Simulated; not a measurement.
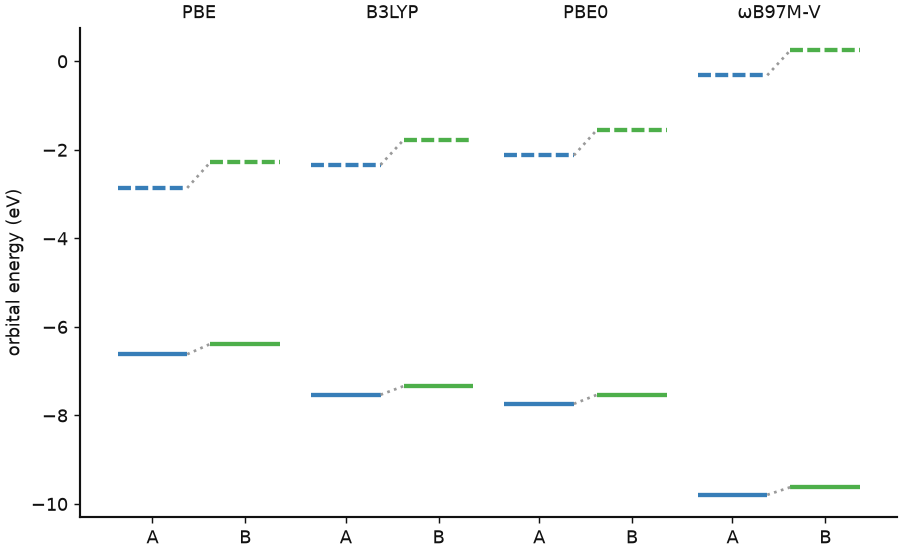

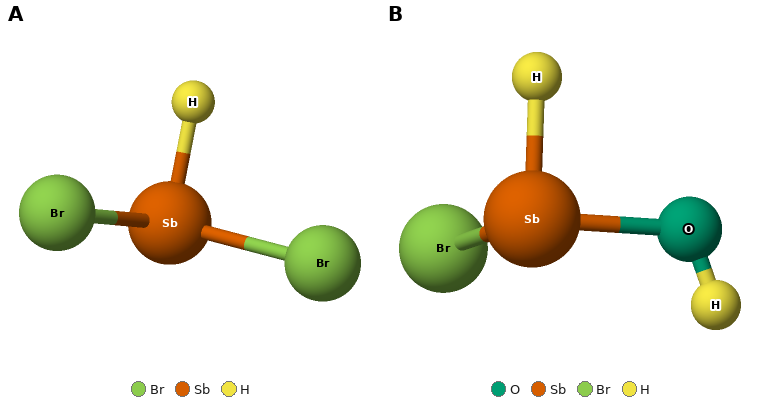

One change: A, SbHBr₂ (SMILES [Br][SbH][Br]), becomes B, SbH₂OBr (SMILES [OH][SbH][Br]). Br on Sb is replaced by OH. HOMO (solid) and LUMO (dashed) computed in def2-TZVPP at PBE0-D4/def2-TZVP geometries, both minima by their frequencies, gas phase. Empty levels above zero depend strongly on the basis.

What does the change do to HOMO and LUMO?

PBE: the HOMO rises by 0.23 eV, the LUMO rises by 0.58 eV, and the separation goes from 3.76 to 4.11 eV. B3LYP: the HOMO rises by 0.20 eV, the LUMO rises by 0.57 eV, and the separation goes from 5.19 to 5.56 eV. PBE0: the HOMO rises by 0.21 eV, the LUMO rises by 0.58 eV, and the separation goes from 5.61 to 5.99 eV. ωB97M-V: the HOMO rises by 0.17 eV, the LUMO rises by 0.57 eV, and the separation goes from 9.48 to 9.87 eV.

Do the functionals agree on the effect?

They agree on the direction for both levels; the HOMO shift lies between 0.17 and 0.23 eV and the LUMO shift between 0.57 and 0.58 eV, while the separations themselves differ by up to 5.8 eV between functionals.

Note: core potentials past krypton; spin-orbit coupling is left out, and with Sb it can shift these values.
